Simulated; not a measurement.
## Molecular dynamics of Si$_{2}$H$_{7}$Cl (part 1 of 3)

Si$_{2}$H$_{7}$Cl, computed with RKS PBE-D4/def2-SVP.

It belongs to a series of runs on one base structure; here: dynamics from the highest image of the converged band. Figures and captions count atoms from 1; the log counts them from 0 in places.

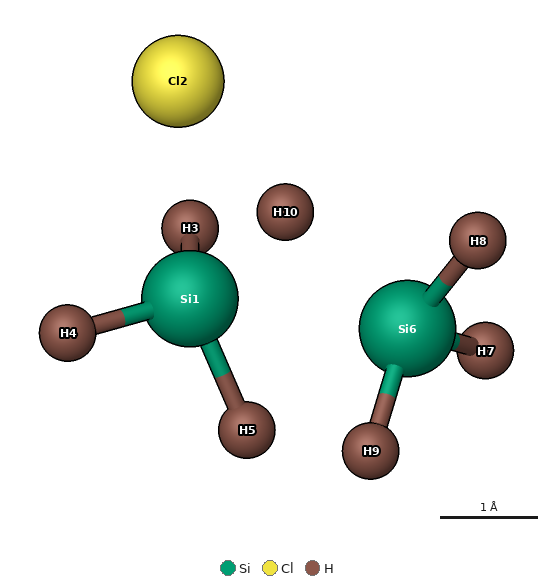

The starting structure (ball-and-stick view, seen at a tilt; atoms are numbered from 1 in the order of the input).

Results in brief:

```json
{"quantity": "outcome", "value": "finished"}
{"quantity": "mean temperature over the second half", "value": "1332 K"}
{"quantity": "trajectory", "value": "200 steps, 100 fs"}
{"quantity": "ensemble", "value": "nve"}
{"quantity": "temperature in the input", "value": "300.0 K"}
{"quantity": "time step", "value": "0.5 fs"}
{"quantity": "potential energy (last step)", "value": "−28368.2860 eV"}
{"quantity": "mean-field energy (last step)", "value": "−28368.1399 eV"}
{"quantity": "largest force (length of the vector) (last step)", "value": "2.923 eV/Å"}
{"quantity": "hardware", "value": "2 threads of Intel Xeon @ 2.90GHz (Ice Lake), 12 GiB of memory available, shared host"}
{"quantity": "wall time", "value": "4.7 min (CPU time 9 min)"}
{"quantity": "peak memory", "value": "0.15 GiB"}
```

So short a trajectory is not equilibrated.

The input:
```yaml
crystal:
  periodic: [false, false, false]
  atoms:
    - { symbol: Si, position_ang: [-0.188762, 0.154396, 0.032924] }
    - { symbol: Cl, position_ang: [0.535881, 0.504482, 2.445772] }
    - { symbol: H, position_ang: [0.751594, -1.005485, -0.021656] }
    - { symbol: H, position_ang: [0.268775, 1.550214, -0.241395] }
    - { symbol: H, position_ang: [-1.158908, -0.126353, -1.119733] }
    - { symbol: Si, position_ang: [-2.571233, -0.237174, 0.995329] }
    - { symbol: H, position_ang: [-2.743436, -1.599026, 0.393693] }
    - { symbol: H, position_ang: [-3.06712, -0.222242, 2.417319] }
    - { symbol: H, position_ang: [-3.233657, 0.844063, 0.196354] }
    - { symbol: H, position_ang: [-0.959534, 0.137124, 1.595693] }
basis:
  gaussian: { orbitals: def2-SVP }
hamiltonian:
  xc: pbe
  dispersion: d4
md:
  timestep: 0.5
  n_steps: 200
  ensemble: nve
  temperature: 300.0
  initial_velocities: maxwell_boltzmann
  seed: 7661
```

Run as:
```bash
dft run input.yaml --threads 2 --pin off --max-ram 3072MiB --backend cpu --events-out ev --progress --plain --runs-dir out
```

The program's output:
```
Engine: dft, x86_64-unknown-linux-gnu
Functional definition: PBE
  parameter kappa = 0.804
  parameter beta = 0.06672455060314922
  exchange = pbe_x(kappa = kappa, mu = beta*pi^2/3)
  correlation = pbe_c(beta = beta)
993 factors; their error is unknown
mean field evaluation 1: about -28366.3082 eV, gradient 1.6e1 eV
mean field evaluation 2: about -28366.4165 eV, gradient 1.7e1 eV
mean field evaluation 4: about -28367.2671 eV, gradient 9.8e-1 eV
mean field evaluation 8: about -28367.1905 eV, gradient 1.5e-1 eV
mean field evaluation 16: about -28367.1906 eV, gradient 2.8e-5 eV
mean field -28367.19059266 eV, -1042.4750263077 hartree, gradient 2.8e-5 eV, S^2 0.000000; 0 other end points of the search recorded, 0 dependent functions left out
the calculation of the forces begins
reference -28367.19062728 eV, -1042.4750275801 hartree; 26, 26 occupied and 63, 63 virtual orbitals, 993 factors
md step     0: t =     0.00 fs  T =   300.0 K  F+E_penalty+E_count = -28367.41194534 eV  E_kin = 0.310224 eV  conserved = -28367.10172134 eV  (24 SCF iters)
these checks for a lower state are left out or cut short: starts, cluster_reference, orbital_swaps, neighbouring_geometries, increment
993 factors; their error is unknown
mean field -28367.18901784 eV, -1042.4749684344 hartree, gradient 1.0e-5 eV, S^2 0.000000; 0 other end points of the search recorded, 0 dependent functions left out
the calculation of the forces begins
reference -28367.18905248 eV, -1042.4749697073 hartree; 26, 26 occupied and 63, 63 virtual orbitals, 993 factors
md step     1: t =     0.50 fs  T =   298.4 K  F+E_penalty+E_count = -28367.41028267 eV  E_kin = 0.308574 eV  conserved = -28367.10170860 eV  (27 SCF iters)
[... from here on the SCF iterations and repeated set-up lines of each step are left out, up to the last step ...]
md step     2: t =     1.00 fs  T =   294.0 K  F+E_penalty+E_count = -28367.40572886 eV  E_kin = 0.304053 eV  conserved = -28367.10167541 eV  (27 SCF iters)
md step     3: t =     1.50 fs  T =   287.4 K  F+E_penalty+E_count = -28367.39880510 eV  E_kin = 0.297180 eV  conserved = -28367.10162549 eV  (28 SCF iters)
md step     4: t =     2.00 fs  T =   279.2 K  F+E_penalty+E_count = -28367.39029948 eV  E_kin = 0.288734 eV  conserved = -28367.10156593 eV  (28 SCF iters)
md step     5: t =     2.50 fs  T =   270.4 K  F+E_penalty+E_count = -28367.38116056 eV  E_kin = 0.279657 eV  conserved = -28367.10150365 eV  (28 SCF iters)
md step     6: t =     3.00 fs  T =   262.0 K  F+E_penalty+E_count = -28367.37236873 eV  E_kin = 0.270920 eV  conserved = -28367.10144831 eV  (28 SCF iters)
md step     7: t =     3.50 fs  T =   254.7 K  F+E_penalty+E_count = -28367.36479469 eV  E_kin = 0.263388 eV  conserved = -28367.10140686 eV  (28 SCF iters)
md step     8: t =     4.00 fs  T =   249.2 K  F+E_penalty+E_count = -28367.35908815 eV  E_kin = 0.257704 eV  conserved = -28367.10138418 eV  (28 SCF iters)
md step     9: t =     4.50 fs  T =   245.9 K  F+E_penalty+E_count = -28367.35561055 eV  E_kin = 0.254231 eV  conserved = -28367.10137999 eV  (28 SCF iters)
md step    10: t =     5.00 fs  T =   244.7 K  F+E_penalty+E_count = -28367.35443394 eV  E_kin = 0.253043 eV  conserved = -28367.10139065 eV  (28 SCF iters)
md step    11: t =     5.50 fs  T =   245.6 K  F+E_penalty+E_count = -28367.35539758 eV  E_kin = 0.253988 eV  conserved = -28367.10140950 eV  (28 SCF iters)
md step    12: t =     6.00 fs  T =   248.3 K  F+E_penalty+E_count = -28367.35820970 eV  E_kin = 0.256780 eV  conserved = -28367.10142922 eV  (28 SCF iters)
md step    13: t =     6.50 fs  T =   252.5 K  F+E_penalty+E_count = -28367.36256543 eV  E_kin = 0.261124 eV  conserved = -28367.10144174 eV  (28 SCF iters)
md step    14: t =     7.00 fs  T =   258.0 K  F+E_penalty+E_count = -28367.36826171 eV  E_kin = 0.266819 eV  conserved = -28367.10144306 eV  (29 SCF iters)
md step    15: t =     7.50 fs  T =   264.8 K  F+E_penalty+E_count = -28367.37527634 eV  E_kin = 0.273845 eV  conserved = -28367.10143114 eV  (28 SCF iters)
md step    16: t =     8.00 fs  T =   273.1 K  F+E_penalty+E_count = -28367.38380667 eV  E_kin = 0.282401 eV  conserved = -28367.10140613 eV  (29 SCF iters)
md step    17: t =     8.50 fs  T =   283.2 K  F+E_penalty+E_count = -28367.39426245 eV  E_kin = 0.292891 eV  conserved = -28367.10137187 eV  (26 SCF iters)
md step    18: t =     9.00 fs  T =   295.8 K  F+E_penalty+E_count = -28367.40720962 eV  E_kin = 0.305875 eV  conserved = -28367.10133431 eV  (29 SCF iters)
md step    19: t =     9.50 fs  T =   311.4 K  F+E_penalty+E_count = -28367.42327672 eV  E_kin = 0.321974 eV  conserved = -28367.10130270 eV  (28 SCF iters)
md step    20: t =    10.00 fs  T =   330.5 K  F+E_penalty+E_count = -28367.44302446 eV  E_kin = 0.341738 eV  conserved = -28367.10128695 eV  (29 SCF iters)
md step    21: t =    10.50 fs  T =   353.5 K  F+E_penalty+E_count = -28367.46679464 eV  E_kin = 0.365496 eV  conserved = -28367.10129888 eV  (28 SCF iters)
md step    22: t =    11.00 fs  T =   380.2 K  F+E_penalty+E_count = -28367.49453935 eV  E_kin = 0.393190 eV  conserved = -28367.10134907 eV  (29 SCF iters, 3 dispersion substeps)
md step    23: t =    11.50 fs  T =   410.2 K  F+E_penalty+E_count = -28367.52565400 eV  E_kin = 0.424204 eV  conserved = -28367.10145005 eV  (28 SCF iters, 3 dispersion substeps)
md step    24: t =    12.00 fs  T =   442.2 K  F+E_penalty+E_count = -28367.55883353 eV  E_kin = 0.457225 eV  conserved = -28367.10160876 eV  (27 SCF iters, 3 dispersion substeps)
md step    25: t =    12.50 fs  T =   474.0 K  F+E_penalty+E_count = -28367.59201319 eV  E_kin = 0.490196 eV  conserved = -28367.10181742 eV  (26 SCF iters, 3 dispersion substeps)
md step    26: t =    13.00 fs  T =   503.3 K  F+E_penalty+E_count = -28367.62250281 eV  E_kin = 0.520455 eV  conserved = -28367.10204826 eV  (26 SCF iters, 3 dispersion substeps)
md step    27: t =    13.50 fs  T =   527.2 K  F+E_penalty+E_count = -28367.64743580 eV  E_kin = 0.545193 eV  conserved = -28367.10224260 eV  (26 SCF iters, 3 dispersion substeps)
md step    28: t =    14.00 fs  T =   543.8 K  F+E_penalty+E_count = -28367.66464589 eV  E_kin = 0.562330 eV  conserved = -28367.10231593 eV  (26 SCF iters, 3 dispersion substeps)
md step    29: t =    14.50 fs  T =   552.8 K  F+E_penalty+E_count = -28367.67387689 eV  E_kin = 0.571690 eV  conserved = -28367.10218683 eV  (26 SCF iters, 3 dispersion substeps)
md step    30: t =    15.00 fs  T =   557.0 K  F+E_penalty+E_count = -28367.67786829 eV  E_kin = 0.576030 eV  conserved = -28367.10183798 eV  (26 SCF iters, 3 dispersion substeps)
md step    31: t =    15.50 fs  T =   561.9 K  F+E_penalty+E_count = -28367.68246485 eV  E_kin = 0.581095 eV  conserved = -28367.10136997 eV  (26 SCF iters, 3 dispersion substeps)
md step    32: t =    16.00 fs  T =   574.4 K  F+E_penalty+E_count = -28367.69499602 eV  E_kin = 0.593998 eV  conserved = -28367.10099757 eV  (26 SCF iters, 3 dispersion substeps)
md step    33: t =    16.50 fs  T =   599.7 K  F+E_penalty+E_count = -28367.72111028 eV  E_kin = 0.620179 eV  conserved = -28367.10093160 eV  (26 SCF iters, 3 dispersion substeps)
md step    34: t =    17.00 fs  T =   638.7 K  F+E_penalty+E_count = -28367.76172718 eV  E_kin = 0.660491 eV  conserved = -28367.10123614 eV  (26 SCF iters, 3 dispersion substeps)
md step    35: t =    17.50 fs  T =   687.0 K  F+E_penalty+E_count = -28367.81217885 eV  E_kin = 0.710407 eV  conserved = -28367.10177182 eV  (26 SCF iters, 3 dispersion substeps)
md step    36: t =    18.00 fs  T =   736.8 K  F+E_penalty+E_count = -28367.86425927 eV  E_kin = 0.761960 eV  conserved = -28367.10229886 eV  (26 SCF iters, 3 dispersion substeps)
md step    37: t =    18.50 fs  T =   780.5 K  F+E_penalty+E_count = -28367.90977005 eV  E_kin = 0.807144 eV  conserved = -28367.10262616 eV  (25 SCF iters, 3 dispersion substeps)
md step    38: t =    19.00 fs  T =   813.0 K  F+E_penalty+E_count = -28367.94341042 eV  E_kin = 0.840717 eV  conserved = -28367.10269315 eV  (26 SCF iters, 3 dispersion substeps)
md step    39: t =    19.50 fs  T =   832.9 K  F+E_penalty+E_count = -28367.96380929 eV  E_kin = 0.861262 eV  conserved = -28367.10254702 eV  (26 SCF iters, 3 dispersion substeps)
md step    40: t =    20.00 fs  T =   842.0 K  F+E_penalty+E_count = -28367.97292659 eV  E_kin = 0.870646 eV  conserved = -28367.10228054 eV  (26 SCF iters, 3 dispersion substeps)
md step    41: t =    20.50 fs  T =   844.0 K  F+E_penalty+E_count = -28367.97471052 eV  E_kin = 0.872731 eV  conserved = -28367.10197938 eV  (27 SCF iters, 3 dispersion substeps)
md step    42: t =    21.00 fs  T =   843.3 K  F+E_penalty+E_count = -28367.97378778 eV  E_kin = 0.872087 eV  conserved = -28367.10170085 eV  (27 SCF iters, 3 dispersion substeps)
md step    43: t =    21.50 fs  T =   844.3 K  F+E_penalty+E_count = -28367.97454347 eV  E_kin = 0.873069 eV  conserved = -28367.10147445 eV  (27 SCF iters, 3 dispersion substeps)
md step    44: t =    22.00 fs  T =   850.3 K  F+E_penalty+E_count = -28367.98061288 eV  E_kin = 0.879302 eV  conserved = -28367.10131124 eV  (26 SCF iters, 3 dispersion substeps)
md step    45: t =    22.50 fs  T =   864.0 K  F+E_penalty+E_count = -28367.99465506 eV  E_kin = 0.893437 eV  conserved = -28367.10121796 eV  (26 SCF iters, 3 dispersion substeps)
md step    46: t =    23.00 fs  T =   886.8 K  F+E_penalty+E_count = -28368.01823775 eV  E_kin = 0.917040 eV  conserved = -28367.10119752 eV  (26 SCF iters, 3 dispersion substeps)
md step    47: t =    23.50 fs  T =   919.2 K  F+E_penalty+E_count = -28368.05174407 eV  E_kin = 0.950483 eV  conserved = -28367.10126058 eV  (26 SCF iters, 3 dispersion substeps)
md step    48: t =    24.00 fs  T =   960.1 K  F+E_penalty+E_count = -28368.09422036 eV  E_kin = 0.992801 eV  conserved = -28367.10141981 eV  (26 SCF iters, 3 dispersion substeps)
md step    49: t =    24.50 fs  T =  1007.2 K  F+E_penalty+E_count = -28368.14320478 eV  E_kin = 1.041521 eV  conserved = -28367.10168398 eV  (26 SCF iters, 3 dispersion substeps)
md step    50: t =    25.00 fs  T =  1056.6 K  F+E_penalty+E_count = -28368.19464081 eV  E_kin = 1.092597 eV  conserved = -28367.10204376 eV  (25 SCF iters, 3 dispersion substeps)
md step    51: t =    25.50 fs  T =  1103.0 K  F+E_penalty+E_count = -28368.24309031 eV  E_kin = 1.140638 eV  conserved = -28367.10245193 eV  (26 SCF iters, 3 dispersion substeps)
md step    52: t =    26.00 fs  T =  1140.9 K  F+E_penalty+E_count = -28368.28253627 eV  E_kin = 1.179732 eV  conserved = -28367.10280439 eV  (26 SCF iters, 3 dispersion substeps)
md step    53: t =    26.50 fs  T =  1165.4 K  F+E_penalty+E_count = -28368.30801806 eV  E_kin = 1.205073 eV  conserved = -28367.10294497 eV  (26 SCF iters, 3 dispersion substeps)
md step    54: t =    27.00 fs  T =  1175.2 K  F+E_penalty+E_count = -28368.31797770 eV  E_kin = 1.215260 eV  conserved = -28367.10271816 eV  (26 SCF iters, 3 dispersion substeps)
md step    55: t =    27.50 fs  T =  1174.3 K  F+E_penalty+E_count = -28368.31644944 eV  E_kin = 1.214362 eV  conserved = -28367.10208737 eV  (26 SCF iters, 3 dispersion substeps)
md step    56: t =    28.00 fs  T =  1172.2 K  F+E_penalty+E_count = -28368.31336341 eV  E_kin = 1.212109 eV  conserved = -28367.10125483 eV  (26 SCF iters, 3 dispersion substeps)
md step    57: t =    28.50 fs  T =  1180.5 K  F+E_penalty+E_count = -28368.32134930 eV  E_kin = 1.220712 eV  conserved = -28367.10063779 eV  (23 SCF iters, 3 dispersion substeps)
md step    58: t =    29.00 fs  T =  1207.8 K  F+E_penalty+E_count = -28368.34957508 eV  E_kin = 1.248958 eV  conserved = -28367.10061694 eV  (25 SCF iters, 3 dispersion substeps)
md step    59: t =    29.50 fs  T =  1254.3 K  F+E_penalty+E_count = -28368.39827079 eV  E_kin = 1.297036 eV  conserved = -28367.10123503 eV  (25 SCF iters, 3 dispersion substeps)
md step    60: t =    30.00 fs  T =  1311.3 K  F+E_penalty+E_count = -28368.45814206 eV  E_kin = 1.355986 eV  conserved = -28367.10215578 eV  (25 SCF iters, 3 dispersion substeps)
md step    61: t =    30.50 fs  T =  1365.8 K  F+E_penalty+E_count = -28368.51522689 eV  E_kin = 1.412296 eV  conserved = -28367.10293137 eV  (25 SCF iters, 3 dispersion substeps)
md step    62: t =    31.00 fs  T =  1406.3 K  F+E_penalty+E_count = -28368.55748301 eV  E_kin = 1.454191 eV  conserved = -28367.10329152 eV  (25 SCF iters, 3 dispersion substeps)
md step    63: t =    31.50 fs  T =  1427.1 K  F+E_penalty+E_count = -28368.57896088 eV  E_kin = 1.475739 eV  conserved = -28367.10322187 eV  (26 SCF iters, 3 dispersion substeps)
md step    64: t =    32.00 fs  T =  1428.7 K  F+E_penalty+E_count = -28368.58027548 eV  E_kin = 1.477413 eV  conserved = -28367.10286235 eV  (26 SCF iters, 3 dispersion substeps)
md step    65: t =    32.50 fs  T =  1416.0 K  F+E_penalty+E_count = -28368.56667399 eV  E_kin = 1.464294 eV  conserved = -28367.10238027 eV  (26 SCF iters, 3 dispersion substeps)
md step    66: t =    33.00 fs  T =  1396.0 K  F+E_penalty+E_count = -28368.54551961 eV  E_kin = 1.443616 eV  conserved = -28367.10190372 eV  (26 SCF iters, 3 dispersion substeps)
md step    67: t =    33.50 fs  T =  1375.9 K  F+E_penalty+E_count = -28368.52426676 eV  E_kin = 1.422758 eV  conserved = -28367.10150849 eV  (25 SCF iters, 3 dispersion substeps)
md step    68: t =    34.00 fs  T =  1361.6 K  F+E_penalty+E_count = -28368.50920384 eV  E_kin = 1.407974 eV  conserved = -28367.10122988 eV  (26 SCF iters, 3 dispersion substeps)
md step    69: t =    34.50 fs  T =  1357.5 K  F+E_penalty+E_count = -28368.50481620 eV  E_kin = 1.403735 eV  conserved = -28367.10108111 eV  (26 SCF iters, 3 dispersion substeps)
md step    70: t =    35.00 fs  T =  1365.9 K  F+E_penalty+E_count = -28368.51351309 eV  E_kin = 1.412447 eV  conserved = -28367.10106613 eV  (26 SCF iters, 3 dispersion substeps)
md step    71: t =    35.50 fs  T =  1387.1 K  F+E_penalty+E_count = -28368.53552662 eV  E_kin = 1.434339 eV  conserved = -28367.10118771 eV  (26 SCF iters, 3 dispersion substeps)
md step    72: t =    36.00 fs  T =  1419.1 K  F+E_penalty+E_count = -28368.56887770 eV  E_kin = 1.467433 eV  conserved = -28367.10144512 eV  (26 SCF iters, 3 dispersion substeps)
md step    73: t =    36.50 fs  T =  1457.9 K  F+E_penalty+E_count = -28368.60941432 eV  E_kin = 1.507584 eV  conserved = -28367.10183017 eV  (26 SCF iters, 3 dispersion substeps)
md step    74: t =    37.00 fs  T =  1497.7 K  F+E_penalty+E_count = -28368.65100674 eV  E_kin = 1.548695 eV  conserved = -28367.10231216 eV  (26 SCF iters, 3 dispersion substeps)
md step    75: t =    37.50 fs  T =  1531.1 K  F+E_penalty+E_count = -28368.68610465 eV  E_kin = 1.583284 eV  conserved = -28367.10282066 eV  (23 SCF iters, 3 dispersion substeps)
md step    76: t =    38.00 fs  T =  1550.8 K  F+E_penalty+E_count = -28368.70692749 eV  E_kin = 1.603700 eV  conserved = -28367.10322715 eV  (26 SCF iters, 3 dispersion substeps)
md step    77: t =    38.50 fs  T =  1551.3 K  F+E_penalty+E_count = -28368.70750504 eV  E_kin = 1.604152 eV  conserved = -28367.10335319 eV  (25 SCF iters, 3 dispersion substeps)
md step    78: t =    39.00 fs  T =  1531.1 K  F+E_penalty+E_count = -28368.68636442 eV  E_kin = 1.583329 eV  conserved = -28367.10303522 eV  (25 SCF iters, 3 dispersion substeps)
md step    79: t =    39.50 fs  T =  1495.6 K  F+E_penalty+E_count = -28368.64881683 eV  E_kin = 1.546556 eV  conserved = -28367.10226043 eV  (25 SCF iters, 3 dispersion substeps)
md step    80: t =    40.00 fs  T =  1456.0 K  F+E_penalty+E_count = -28368.60689560 eV  E_kin = 1.505609 eV  conserved = -28367.10128625 eV  (25 SCF iters, 3 dispersion substeps)
md step    81: t =    40.50 fs  T =  1426.1 K  F+E_penalty+E_count = -28368.57533336 eV  E_kin = 1.474744 eV  conserved = -28367.10058922 eV  (25 SCF iters, 3 dispersion substeps)
md step    82: t =    41.00 fs  T =  1415.7 K  F+E_penalty+E_count = -28368.56454745 eV  E_kin = 1.463984 eV  conserved = -28367.10056336 eV  (25 SCF iters, 3 dispersion substeps)
md step    83: t =    41.50 fs  T =  1425.2 K  F+E_penalty+E_count = -28368.57497174 eV  E_kin = 1.473768 eV  conserved = -28367.10120396 eV  (25 SCF iters, 3 dispersion substeps)
md step    84: t =    42.00 fs  T =  1445.7 K  F+E_penalty+E_count = -28368.59711678 eV  E_kin = 1.495002 eV  conserved = -28367.10211523 eV  (25 SCF iters, 3 dispersion substeps)
md step    85: t =    42.50 fs  T =  1464.5 K  F+E_penalty+E_count = -28368.61725214 eV  E_kin = 1.514419 eV  conserved = -28367.10283278 eV  (26 SCF iters, 3 dispersion substeps)
md step    86: t =    43.00 fs  T =  1471.0 K  F+E_penalty+E_count = -28368.62424644 eV  E_kin = 1.521130 eV  conserved = -28367.10311613 eV  (26 SCF iters, 3 dispersion substeps)
md step    87: t =    43.50 fs  T =  1460.6 K  F+E_penalty+E_count = -28368.61334896 eV  E_kin = 1.510361 eV  conserved = -28367.10298801 eV  (26 SCF iters, 3 dispersion substeps)
md step    88: t =    44.00 fs  T =  1434.6 K  F+E_penalty+E_count = -28368.58610495 eV  E_kin = 1.483496 eV  conserved = -28367.10260938 eV  (26 SCF iters, 3 dispersion substeps)
md step    89: t =    44.50 fs  T =  1398.3 K  F+E_penalty+E_count = -28368.54808324 eV  E_kin = 1.445933 eV  conserved = -28367.10215056 eV  (26 SCF iters, 3 dispersion substeps)
md step    90: t =    45.00 fs  T =  1358.3 K  F+E_penalty+E_count = -28368.50631808 eV  E_kin = 1.404590 eV  conserved = -28367.10172791 eV  (26 SCF iters, 3 dispersion substeps)
md step    91: t =    45.50 fs  T =  1321.0 K  F+E_penalty+E_count = -28368.46746313 eV  E_kin = 1.366065 eV  conserved = -28367.10139789 eV  (27 SCF iters, 3 dispersion substeps)
md step    92: t =    46.00 fs  T =  1291.6 K  F+E_penalty+E_count = -28368.43680655 eV  E_kin = 1.335626 eV  conserved = -28367.10118048 eV  (26 SCF iters, 3 dispersion substeps)
md step    93: t =    46.50 fs  T =  1273.4 K  F+E_penalty+E_count = -28368.41788143 eV  E_kin = 1.316805 eV  conserved = -28367.10107690 eV  (24 SCF iters, 3 dispersion substeps)
md step    94: t =    47.00 fs  T =  1268.1 K  F+E_penalty+E_count = -28368.41237928 eV  E_kin = 1.311294 eV  conserved = -28367.10108556 eV  (27 SCF iters, 3 dispersion substeps)
md step    95: t =    47.50 fs  T =  1275.5 K  F+E_penalty+E_count = -28368.42014333 eV  E_kin = 1.318934 eV  conserved = -28367.10120893 eV  (26 SCF iters, 3 dispersion substeps)
md step    96: t =    48.00 fs  T =  1293.6 K  F+E_penalty+E_count = -28368.43914167 eV  E_kin = 1.337692 eV  conserved = -28367.10144964 eV  (26 SCF iters, 3 dispersion substeps)
md step    97: t =    48.50 fs  T =  1318.7 K  F+E_penalty+E_count = -28368.46545231 eV  E_kin = 1.363647 eV  conserved = -28367.10180567 eV  (26 SCF iters, 3 dispersion substeps)
md step    98: t =    49.00 fs  T =  1345.3 K  F+E_penalty+E_count = -28368.49338812 eV  E_kin = 1.391140 eV  conserved = -28367.10224785 eV  (27 SCF iters, 3 dispersion substeps)
md step    99: t =    49.50 fs  T =  1366.8 K  F+E_penalty+E_count = -28368.51604363 eV  E_kin = 1.413344 eV  conserved = -28367.10269945 eV  (26 SCF iters, 3 dispersion substeps)
```
